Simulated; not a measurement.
Wannier-function calculation, with input and output: C

The run: Wannier-function calculation of C (P6₃/mmc, 4 atoms in the cell). Method and program: DFT, PBE, plane waves, PAW, no spin polarisation.

The structure was built on a prototype by a generator. The geometry comes from this level: r2SCAN.

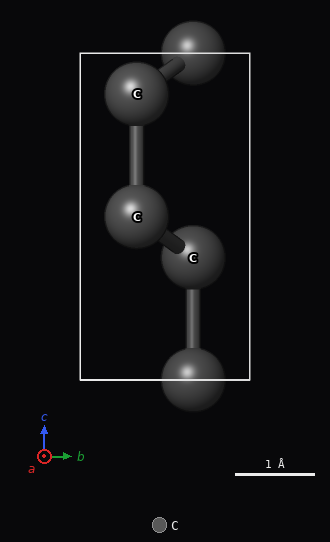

The input geometry (ball-and-stick view of the cell of the calculation, along the a axis). An atom can appear more than once, as a periodic image. Near neighbours in the periodic cell (some may lie outside the picture): C has 4 C at 1.54 to 1.56 Å.

**Input file**
```yaml
crystal:
  lattice:
    - [2.5031953697, 0.0, 0.0]
    - [-1.2515976849, 2.1678307808, 0.0]
    - [0.0, 0.0, 4.1688692845]
  atoms:
    - { symbol: C, position: [0.3333333333, 0.6666666667, 0.0002313171] }
    - { symbol: C, position: [0.6666666667, 0.3333333333, 0.5002313171] }
    - { symbol: C, position: [0.3333333333, 0.6666666667, 0.3747686829] }
    - { symbol: C, position: [0.6666666667, 0.3333333333, 0.8747686829] }
kpoints:
  mp_grid: { grid: [9, 9, 6] }
  band_path:
    path:
      - [[0.0, 0.0, 0.0], [0.5, 5.623924701959e-19, 3.521522861455e-35], [0.3333333333333, 0.3333333333333, -4.926896170808e-35], [0.0, 0.0, 0.0], [1.041034007162e-51, -6.577797108772e-52, 0.5], [0.5, 5.623924701959e-19, 0.5], [0.3333333333333, 0.3333333333333, 0.5], [1.041034007162e-51, -6.577797108772e-52, 0.5]]
      - [[0.5, 5.623924701959e-19, 0.5], [0.5, 5.623924701959e-19, 3.521522861455e-35]]
      - [[0.3333333333333, 0.3333333333333, 0.5], [0.3333333333333, 0.3333333333333, -4.926896170808e-35]]
    npoints: 10
hamiltonian:
  xc: pbe
scf:
  occupations: { method: fixed }
  n_extra_bands: 16
output:
  forces: false
  stress: false
  eigenvalues: true
  wannier:
    kmesh: [5, 5, 5]
    projections: [{ species: C, l: s, shell: 2 }, { species: C, l: p, shell: 2 }]
    minimise: true
    write_hr: true
    conv_tol: 1.0e-08
    max_iter: 1000
    disentanglement: { window: [-12.34, 32.98], frozen_window: [5.66, 18.48] }
  write_density: true
  write_potential: true
  elf: true
  volumetric_format: npy
```

**File wannier.win**
```
! dft wannier90 interface
! projections by site (counted from 0) and shell: 0 2S, 1 2S, 2 2S, 3 2S, 0 2P, 1 2P, 2 2P, 3 2P
! states of the run's bands (counted from 1): 1-19
num_bands = 19
num_wann  = 16
num_iter  = 2000
conv_tol = 1e-8
conv_window = 5
dis_win_min = -12.34
dis_win_max = 32.98
dis_froz_min = 5.66
dis_froz_max = 18.48
dis_num_iter = 10000
guiding_centres = true
write_hr = true

begin unit_cell_cart
Ang
       2.5031953697024365   2.8867437319747402e-11                      0.0
      -1.2515976848762185        2.167830780783456                      0.0
                      0.0                      0.0             4.1688692845
end unit_cell_cart

begin atoms_frac
C         0.3333333333333333       0.6666666666666666             0.0002313171
C         0.6666666666666666       0.3333333333333333             0.5002313171
C         0.3333333333333333       0.6666666666666666             0.3747686829
C         0.6666666666666666       0.3333333333333333             0.8747686829
end atoms_frac

mp_grid = 5 5 5
```

Hardware: 4 threads of Intel Xeon (Granite Rapids), 16 GiB of memory available, shared host.

Launch command:
```bash
dft run input.yaml --threads 4 --pin off --max-ram 3686MiB --backend cpu --events-out ev --progress --plain --runs-dir out
```

**Output**
```
scf.n_extra_bands = 16 over 8 filled bands (N_el = 16.0): the run solves 24 bands
Engine: dft, x86_64-unknown-linux-gnu
Pseudopotentials: kind: paw
Pseudopotential: C, paw, valence charge 4, recommended cutoff 420 eV (normal), C.paw
Functional definition: PBE
  parameter kappa = 0.804
  parameter beta = 0.06672455060314922
  exchange = pbe_x(kappa = kappa, mu = beta*pi^2/3)
  correlation = pbe_c(beta = beta)
Crystal: 4 atoms, lattice volume = 22.622 Å³
Basis set: ecut = 420 eV, 427 PW (Γ)
Bands: 24, of which v1, the nominal top of the filled ones, is band 8 counted from 1 (7 counted from 0)
Symmetry: 24 space group operations
Space group: P63/mmc (ITA 194), of the structure as read, at distance tolerance 2.8e-5 Å
k-points: 48 of 486
Non-local potential: C, projectors of the file, l = 0: 2, l = 1: 2, l = 2: 1
PAW form: soft (Blöchl's): semilocal exchange-correlation on the pseudo side does not see the compensation charge
PAW one-centre angular grid: C, 110 points (default); XC on 64 Gauss nodes
Initial density: superposition of atomic densities (neutral atoms: chi_scale 0, normalization atom), corrected by the library's trained network
Initial wavefunctions: pseudopotential atomic-orbital guess
Functional: x = pbe(κ = 0.804, μ = 0.2195149727645171), c = pbe(β = 0.06672455060314922)
SCF iter   1: F=—  HF=-1003.130777 eV  |F-HF|=—  |Δ(HF+E_count)|=         —  Δρ=4.14e-3  dr2=1.90e-3  ethr=1.77e-3  ⟨swp⟩=4.0  Hψ=4337  notcnv=0  defer=626
preconditioner: auto → none  [insulator: Δε(μ)=3.327 eV  Ē_g=26.848 eV  n_scr=2 (ndim 8)  ℏωp=31.2 eV  f_vac=0.000  ε∞_Penn≈2.4]
SCF iter   2: F=—  HF=-1003.130331 eV  |F-HF|=—  |Δ(HF+E_count)|=   4.46e-4  Δρ=1.81e-3  dr2=2.81e-4  ethr=1.19e-5  ⟨swp⟩=2.2  Hψ=1696  notcnv=0  defer=667
SCF iter   3: F=—  HF=-1003.130382 eV  |F-HF|=—  |Δ(HF+E_count)|=   5.12e-5  Δρ=2.54e-4  dr2=3.47e-6  ethr=1.76e-6  ⟨swp⟩=2.5  Hψ=1095  notcnv=0  defer=652
SCF iter   4: F=—  HF=-1003.130387 eV  |F-HF|=—  |Δ(HF+E_count)|=   4.62e-6  Δρ=2.11e-5  dr2=8.71e-8  ethr=2.17e-8  ⟨swp⟩=2.6  Hψ=1070  notcnv=0  defer=465
iter 5 did not close the SCF: its close was put off for the readings that it lacked (scf_convergence_deferred on its scf_iter line)
SCF iter   5: F=-1003.130387 eV  HF=-1003.130387 eV  |F-HF|=4.87e-11  |Δ(HF+E_count)|=   2.70e-8  Δρ=4.89e-6  dr2=4.08e-9  ethr=5.45e-10  ⟨swp⟩=2.3  Hψ=1075  notcnv=0  defer=465
SCF iter   6: F=-1003.130387 eV  HF=-1003.130387 eV  |F-HF|=1.89e-11  |Δ(HF+E_count)|=  4.89e-10  Δρ=6.20e-7  dr2=5.18e-11  ethr=2.55e-11  ⟨swp⟩=6.2  Hψ=6306  notcnv=0
SCF 1 converged in 6 iterations: F = -1003.130387 eV  dr2 = 5.18e-11
  greatest PAW one-centre occupation: 0.645 electrons in one spin orbital (limit 2), on the C atom at site 3 (counted from 0), in its partial waves of l = 0
```

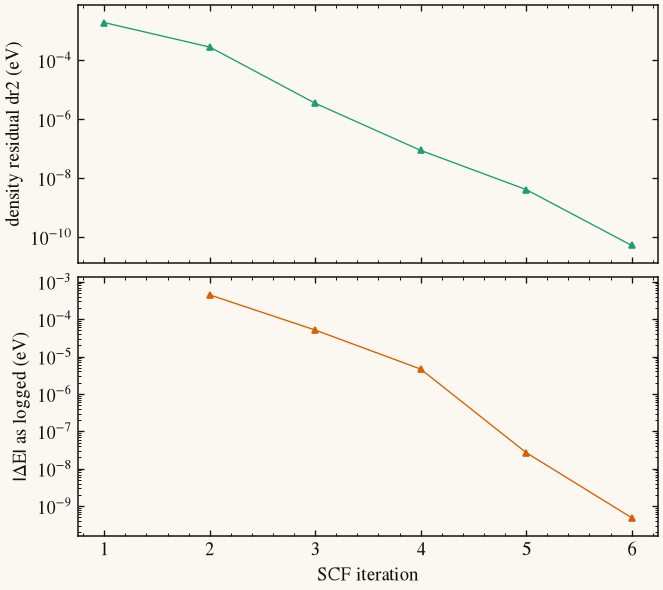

Convergence of the self-consistent field: density residual dr2 and size of the energy change against the SCF iteration. The residual falls at every step.

```
NSCF: frozen V_eff on 93 k-points
NSCF: frozen V_eff on 19 k-points
the Wannier pass solved 19 of the 125 points of its mesh, and has the states at the others by symmetry: states obtained by the crystal's operations at points that were solved too leave a residual of 3.30e-13 eV (read by the count's bands and the next), within 5.56e-6 eV
SCF converged after 6 iterations
Free energy (F): -1003.130387 eV
Harris-Foulkes:  -1003.130387 eV  (|F-HF|=1.89e-11)
Internal energy: -1003.130387 eV  (E = F + TS)
E sigma→0 (E₀):  -1003.130387 eV
Fermi energy:    13.655185 eV
--- Per-component energies (eV) ---
  E_band       = 69.980385
  E_kinetic    = 369.545800
  E_local      = -246.212053  (includes V_loc(G=0)·N_el)
  E_nonlocal   = 106.793652
  E_hartree    = 54.325888
  E_xc         = -195.018364
  E_vxc        = -242.120925  (∫ρ·V_xc dr)
  E_paw        = -396.910806  (= ΣΔE_a)
  E_vpaw       = -26.677966  (= ΣTr[D̂ρ^β])
  E_aug_tail   = 0.000034  (compensation charges beyond the density's cutoff)
  E_ewald      = -695.654539
  E_smearing   = -0.000000  (= −TS)
  E_closure    = -0.000000  (closes the sum)
  Σ components = -1003.130387   (vs F -1003.130387, Δ=0.00e0)
--- Band table (eV; the first three rows and the last of 48) ---
  k-point 0: bands = ["-8.1721", "-2.5889", "-0.0676", "10.5658", "10.5658", "13.1767", "13.6552", "13.6552", "18.6498", "18.6498", "18.9993", "21.8233", "23.2050", "23.2050", "27.7595", "31.3651", "31.4131", "33.9030", "33.9030", "34.0563", "35.8287", "38.9383", "38.9383", "40.4700"]
  k-point 1: bands = ["-7.9842", "-3.6978", "1.3607", "10.7132", "10.7132", "11.9652", "13.3318", "13.3318", "19.0058", "19.0058", "19.6716", "21.7907", "22.8661", "22.8661", "27.8777", "30.9809", "31.5548", "33.8246", "34.4391", "34.4391", "36.5684", "39.5454", "39.5454", "40.7725"]
  k-point 2: bands = ["-7.4231", "-5.2276", "3.8304", "9.4341", "11.1409", "11.1409", "12.5981", "12.5981", "19.8617", "19.8617", "20.6850", "21.6606", "22.0084", "22.0084", "28.3029", "30.0762", "31.9572", "33.2474", "35.9791", "35.9791", "38.4211", "40.3502", "40.3502", "41.1140"]
  k-point 47: bands = ["0.0443", "0.0443", "1.1338", "1.1338", "4.1021", "4.1021", "9.3397", "9.3397", "21.0934", "21.0934", "22.7338", "22.7338", "26.2740", "26.2740", "29.0378", "29.0378", "31.3665", "31.3665", "37.3388", "37.3388", "40.6751", "40.6751", "44.2832", "44.2832"]
Wannier search: line search 1 of at most 1000: gauge-dependent spread (as the search counts it) 4.3670583 Å², largest recent change 1.5e0 Å² and fall left 5.1e-3 Å² against conv_tol 1.0e-8 Å², 0 stops escaped
```

**File rho_z.tsv**
```
# z_ang	rho[e/angstrom^3]
# format = dft-planar-average/11
# lattice	2.503195370	0.000000000	0.000000000
# lattice	-1.251597685	2.167830781	0.000000000
# lattice	0.000000000	0.000000000	4.168869285
# sites	4
# site	6	-0.000000000	1.445220521	0.000964331
# site	6	1.251597685	0.722610260	2.085398973
# site	6	-0.000000000	1.445220521	1.562361651
# site	6	1.251597685	0.722610260	3.646796293
0.000000	9.507541e-1
0.138962	7.946698e-1
0.277925	6.494705e-1
0.416887	5.309155e-1
0.555849	4.437302e-1
0.694812	3.946003e-1
0.833774	3.889989e-1
0.972736	4.276037e-1
1.111698	5.059526e-1
1.250661	6.171440e-1
1.389623	7.563047e-1
1.528585	9.126557e-1
1.667548	1.049332e0
1.806510	1.112886e0
1.945472	1.073943e0
2.084435	9.507541e-1
2.223397	7.946698e-1
2.362359	6.494705e-1
2.501322	5.309155e-1
2.640284	4.437302e-1
2.779246	3.946003e-1
2.918208	3.889989e-1
3.057171	4.276037e-1
3.196133	5.059526e-1
3.335095	6.171440e-1
3.474058	7.563047e-1
3.613020	9.126557e-1
3.751982	1.049332e0
3.890945	1.112886e0
4.029907	1.073943e0
```

**File v_z.tsv**
```
# z_ang	v_es[eV]	v_tot[eV]
# format = dft-planar-average/11
# xc	pbe
# density_cutoff_ev	1680
# datasets	C=:simpson_from_first_knot:soft
# lattice	2.503195370	0.000000000	0.000000000
# lattice	-1.251597685	2.167830781	0.000000000
# lattice	0.000000000	0.000000000	4.168869285
# sites	4
# site	6	-0.000000000	1.445220521	0.000964331
# site	6	1.251597685	0.722610260	2.085398973
# site	6	-0.000000000	1.445220521	1.562361651
# site	6	1.251597685	0.722610260	3.646796293
0.000000	-4.624949e0	-1.979583e1
0.138962	-1.419458e0	-1.565066e1
0.277925	2.352071e0	-1.075578e1
0.416887	6.331130e0	-5.709862e0
0.555849	9.745811e0	-1.352042e0
0.694812	1.162145e1	9.607631e-1
0.833774	1.181530e1	1.184907e0
0.972736	1.038376e1	-5.474323e-1
1.111698	7.279892e0	-4.501390e0
1.250661	3.347640e0	-9.488953e0
1.389623	-5.176816e-1	-1.446924e1
1.528585	-3.899399e0	-1.887176e1
1.667548	-6.340261e0	-2.195671e1
1.806510	-7.296312e0	-2.317968e1
1.945472	-6.726743e0	-2.244624e1
2.084435	-4.624949e0	-1.979583e1
2.223397	-1.419458e0	-1.565066e1
2.362359	2.352071e0	-1.075578e1
2.501322	6.331130e0	-5.709862e0
2.640284	9.745811e0	-1.352042e0
2.779246	1.162145e1	9.607631e-1
2.918208	1.181530e1	1.184907e0
3.057171	1.038376e1	-5.474323e-1
3.196133	7.279892e0	-4.501390e0
3.335095	3.347640e0	-9.488953e0
3.474058	-5.176816e-1	-1.446924e1
3.613020	-3.899399e0	-1.887176e1
3.751982	-6.340261e0	-2.195671e1
3.890945	-7.296312e0	-2.317968e1
4.029907	-6.726743e0	-2.244624e1
```

**File wannier.spreads.toml**
```
omega_i_ang2 = 9.290943057543416
omega_d_ang2 = 0.035118788604667425
omega_od_ang2 = 1.5406529764113295
omega_total_ang2 = 10.866714822559413
least_projectability = 0.7268622456064081
b_vectors_match_mmn = true
n_iter = 25
converged = true
rejected_fitted_steps = 0
dis_converged = true
dis_n_iter = 61
dis_n_moved = 0
dis_level_miss = 0.00681459650098123

[[wannier]]
r = [-0.00000000025164825819620716, 1.445220520496742, 2.0082248980305115]
spread = 0.6631726933756878

[[wannier]]
r = [1.2515976846301422, 0.7226102603245963, 1.639535725873654]
spread = 0.6631726934049862

[[wannier]]
r = [0.0000000004807853442226259, 1.4452205205188993, -0.4448989163626543]
spread = 0.6631726936153037

[[wannier]]
r = [1.2515976845689971, 0.7226102603173599, 4.092659540258272]
spread = 0.6631726936255369

[[wannier]]
r = [0.3767769815626894, 1.6627528121127104, 0.15263303404143355]
spread = 0.6845020035787654

[[wannier]]
r = [1.628374666481186, 0.5050779684013706, 2.237067675846725]
spread = 0.6845020038962693

[[wannier]]
r = [1.25159768503632, 1.1576748437740325, 2.237067675942053]
spread = 0.6845020038991008

[[wannier]]
r = [0.8748207031150239, 0.5050779688347222, 3.4951275899600147]
spread = 0.6845020039201906

[[wannier]]
r = [-0.37677698161687717, 1.6627528122639608, 1.4106929477993646]
spread = 0.6845020040000378

[[wannier]]
r = [0.8748207031661521, 0.5050779686904723, 2.2370676761017787]
spread = 0.6845020040758252

[[wannier]]
r = [-0.000000000056347049214540744, 1.0101559370690876, 1.410692948001269]
spread = 0.6845020041087402

[[wannier]]
r = [1.2515976854060558, 1.1576748437916484, 3.4951275902507475]
spread = 0.6845020041497882

[[wannier]]
r = [-0.00000000021314250453981194, 1.0101559370717061, 0.15263303367523054]
spread = 0.6845020041673378

[[wannier]]
r = [1.6283746665109273, 0.5050779681934556, 3.4951275905022956]
spread = 0.684502004209719

[[wannier]]
r = [-0.37677698180075575, 1.662752812433343, 0.15263303340325887]
spread = 0.684502004239187

[[wannier]]
r = [0.3767769817362002, 1.6627528122773045, 1.4106929480904393]
spread = 0.6845020042930674

[[curvature_check]]
after_line_search = 14
omega_tilde_before_ang2 = 2.392677235938811
krylov_steps = 55
lowest_ritz_value_ang2 = -0.8134931921407167
residual_ang2 = 6.745173886336152e-18
settled = true
first_negative_step = 3
curvature_along_ang2 = -0.8129675503078388
angle_rad = 0.9130192628610683
omega_tilde_after_ang2 = 1.8003773013467759
outcome = "escaped"

[[curvature_check]]
after_line_search = 25
omega_tilde_before_ang2 = 1.5757717650159968
krylov_steps = 63
lowest_ritz_value_ang2 = 0.6095743140800451
residual_ang2 = 7.187998233672697e-9
settled = true
outcome = "no-negative-curvature"
```

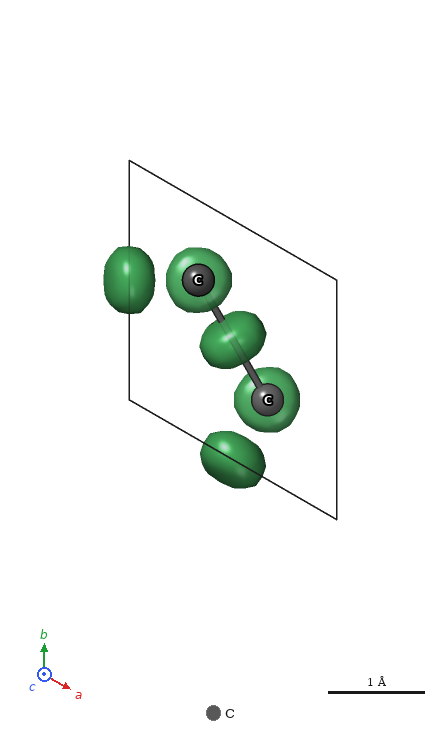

Isosurface of the ELF at 0.85 (green), seen along the c axis. Core shells and regions of very low density are left out. Sticks mark near contacts. The outline is the cell set on symmetry axes. The ELF exceeds this value in eight regions between bonded C–C atoms (shared pairs), counted in one cell of 4 atoms. Along the contacts the grid gives the following. C–C (1.54 Å): the ELF peaks at about 0.95 between the atoms (localised, shared-pair bonding). The fields are those of the smooth PAW valence density.

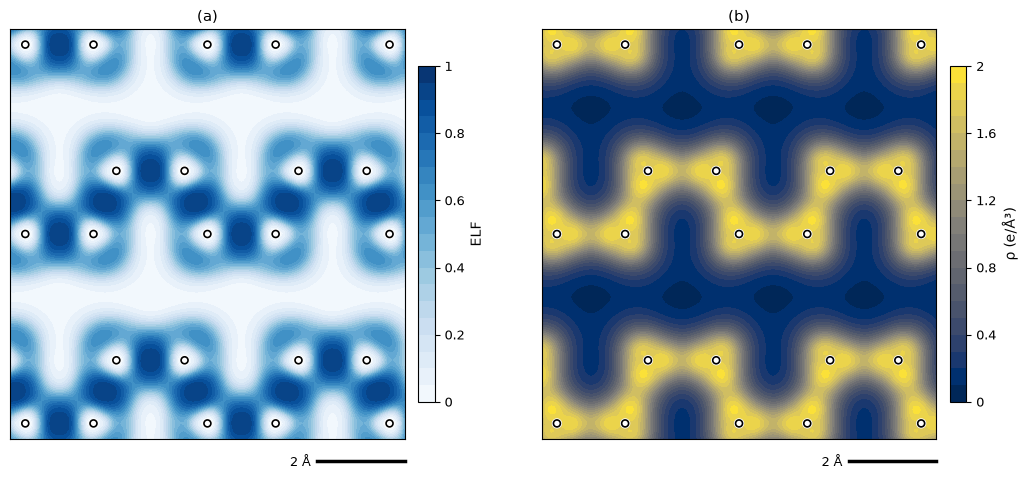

(a) electron localisation function; (b) valence charge density (pseudo) on the (110) plane of the conventional cell. Circles mark the nuclei in the plane (C). C–C (1.54 Å): ρ at the midpoint is about 1.7 e/Å³; the ELF peaks at about 0.95 between the atoms (localised, shared-pair bonding). Away from the nuclei the density in this plane falls to 0.07 e/Å³ at its lowest.

**Key numbers**

```csv
quantity,value
outcome,converged
space group (tolerance 0.01 Å),P6₃/mmc (194)
electrons treated,16
free energy,−1003.1304 eV
total spread of the Wannier functions,10.867 Å²
Fermi energy,13.655 eV
gap on the k-point mesh,3.32 eV
wall time,1.1 s (CPU time 3.3 s)
peak memory,0.35 GiB
```

**Remarks**

Settings chosen away from the usual ones: mesh.
